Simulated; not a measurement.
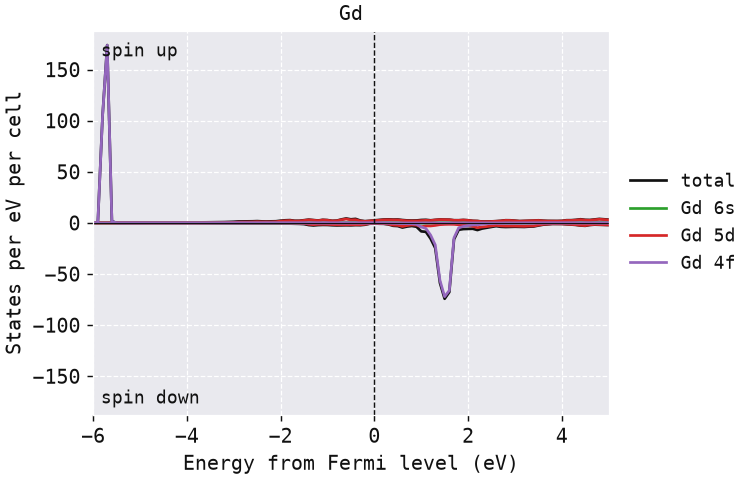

Density of states. Energies are counted from the Fermi level. The partial curves are projected on Löwdin-orthogonalised atomic shells. Spin-down states are drawn negative.

System: Gd, space group P6_3/mmc, 4 atoms in the cell, dhcp type.

Level of theory: DFT r2SCAN, scalar-relativistic, plane waves, PAW, spin-polarised, 14×14×4 k mesh, Gaussian smearing of 0.05 eV.

**What is the density of states at the Fermi level?**

It is a metal. The density of states at the Fermi level is about 3.4 per eV and cell (mean within 0.25 eV), or 0.86 per atom.

**Is the cell magnetic? Give the net moment.**

The two spin channels differ: the cell has a net moment of 32.0 μB, with spin up in the majority.

**Where is the centre of the Gd 4f band?**

Over the range shown, the centre of the Gd 4f weight lies 2.1 eV below the Fermi level, and about 50 % of the shell is filled. The centres of the two spins are 7.3 eV apart (the exchange splitting).

Spin-orbit coupling is left out, which matters for Gd.

The run behind this (4 atoms in its input, 2 SCF iterations) took 2.7 min (wall time) on 4 threads (processor not recorded). The program was a development build.
